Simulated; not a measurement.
CH6O2Si

```xyz
10

Si   -0.0797   -0.0480    0.1010
C     0.0581    0.0377    1.9750
H    -0.9274   -0.0818    2.4355
H     0.7235   -0.7419    2.3569
H     0.4502    1.0138    2.2751
H     1.2126    0.1391   -0.6314
O    -1.2103    1.1881   -0.2904
H    -1.4496    1.4290   -1.1956
O    -0.5948   -1.5887   -0.4676
H    -1.3835   -2.0437   -0.1409
```

The calculation used an electronic-structure code, RKS PBE0/6-31G.

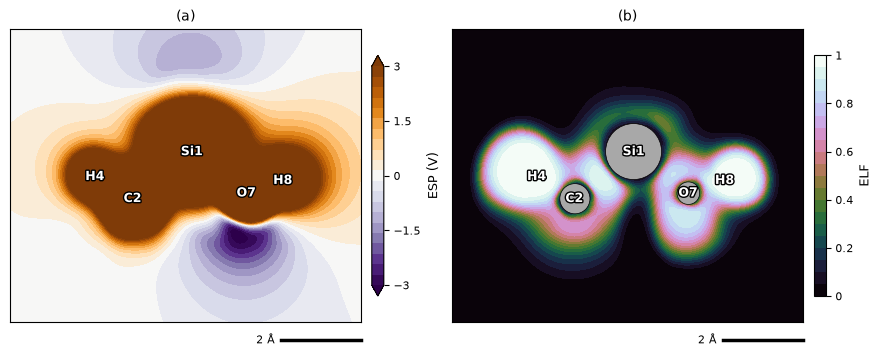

Figure 1. (a) molecular electrostatic potential; (b) electron localisation function on the plane of atoms Si1, C2 and H4. Grey discs cover the atomic cores in the ELF map.

Describe what can be read from this map.

- The plane passes through Si, C, H and O nuclei.
- Si–O (1.72 Å): the ELF peaks at about 0.85 between the atoms (a shared but strongly polarised pair).
- C–Si (1.88 Å): the ELF peaks at about 0.95 between the atoms, as expected for localised, covalent bonding.
- O–H (0.97 Å): the ELF climbs to about 1 towards the hydrogen, as it does in any bond to H: a covalent bond by its length.
- C–H (1.09 Å): the ELF climbs to about 1 towards the hydrogen; an ordinary covalent bond to hydrogen.
- The ELF also peaks beside O7, away from the bonds: lone-pair regions.
- In this plane, outside the dense part of the molecule, the potential is most negative (−3.2 V) near O7.

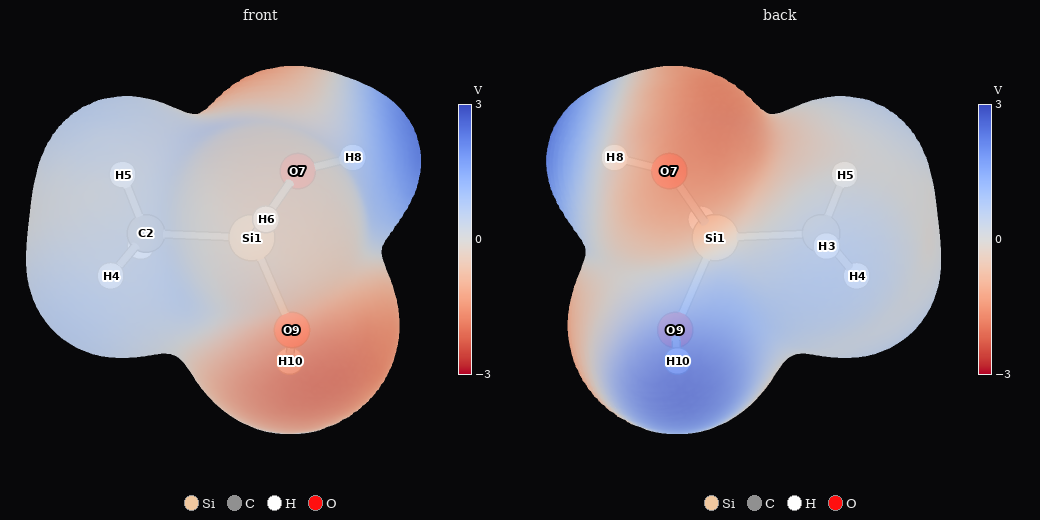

Figure 2. The electrostatic potential painted on the density surface at 0.001 e/bohr³, seen from the front and from behind; red is negative and blue positive.

Describe the electrostatic potential map.

The most negative region (about −1.8 V) lies over O9, the most positive (about +2.1 V) over H8 and H10. O9 is a likely acceptor of a hydrogen bond.

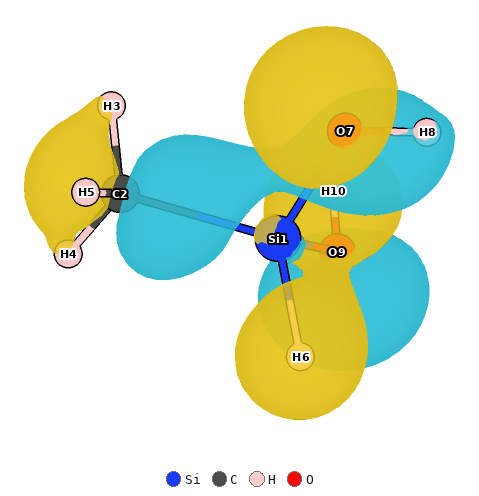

Figure 3. The HOMO−1 at ±0.1 Å⁻³ᐟ² (yellow and cyan are the two phases), seen from one side.

Describe this orbital and give its energy.

Its weight (Hirshfeld) is mainly on O9 (about 35 %), O7 (about 35 %), Si1 (about 10 %) and C2 (about 10 %). Its energy is −8.50 eV.

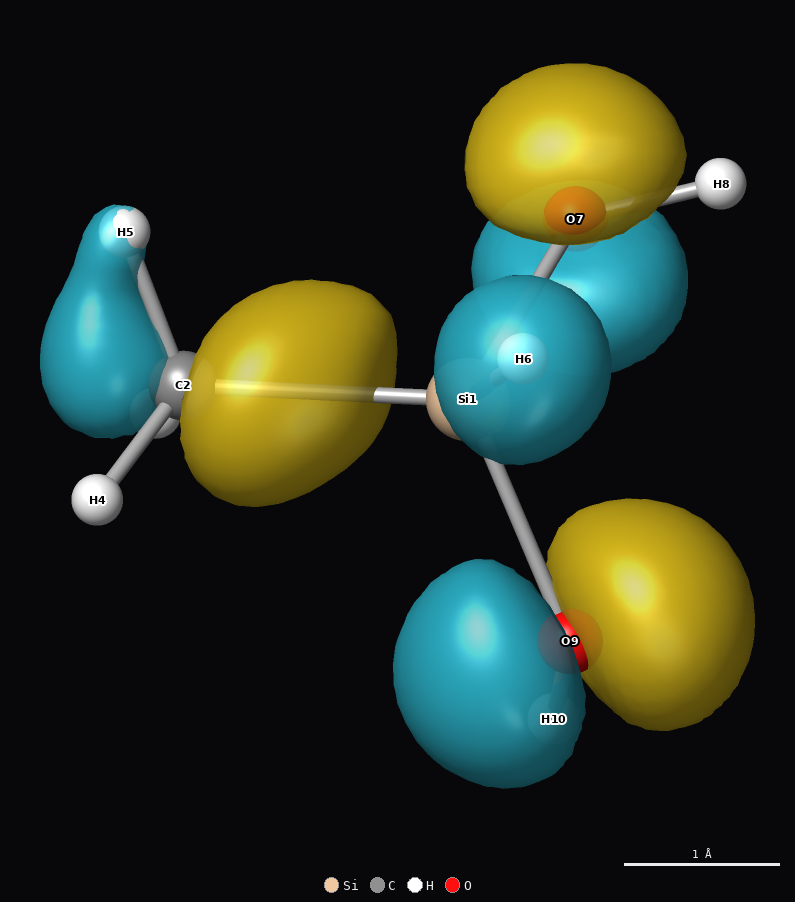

Figure 4. The HOMO at ±0.15 Å⁻³ᐟ² (yellow and cyan are the two phases), seen across its widest extent.

What is the character of this orbital?

It lies mainly on O9 (about 40 %), O7 (about 25 %), Si1 (about 10 %), C2 (about 10 %) and H6 (about 5 %). Its energy is −8.38 eV.

The PBE0/6-31G relaxation behind this (10 atoms in its input) took 32 s of wall time on one thread of Arm Neoverse V1, with a peak memory of 0.13 GiB. Launch command: `dft run input.yaml --threads 1 --pin off --max-ram 2048MiB --backend cpu --events-out ev --progress --plain --runs-dir out`. The host was shared with other jobs. The program was a development build.
